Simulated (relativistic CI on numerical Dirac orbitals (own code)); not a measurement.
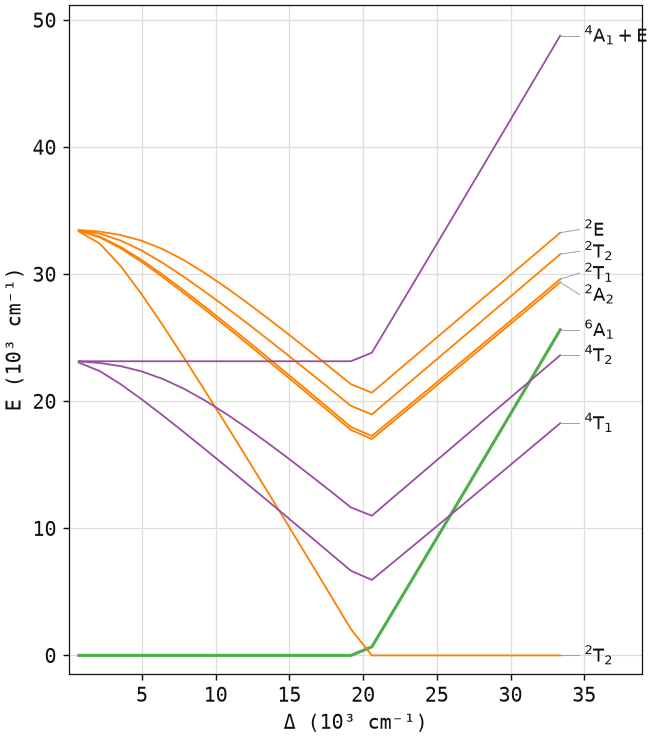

Term energies above the ground term against the cubic field splitting, with B = 710 cm⁻¹, C = 3,210 cm⁻¹. Parametric ligand-field model of a d shell (Racah B and C, crystal field, no spin-orbit coupling), computed by exact diagonalisation. Parity subscripts are left off.

Question: Which d count and geometry does this diagram belong to?

Answer: d⁵ in an octahedral field (for d⁵ the octahedral and tetrahedral diagrams are the same). The ground state changes: ⁶A₁ from Δ = 710 cm⁻¹, then ²T₂ from Δ = 20,590 cm⁻¹. This is a change of spin, from S = 2.5 to S = 0.5, between Δ = 19,170 cm⁻¹ and Δ = 20,590 cm⁻¹.
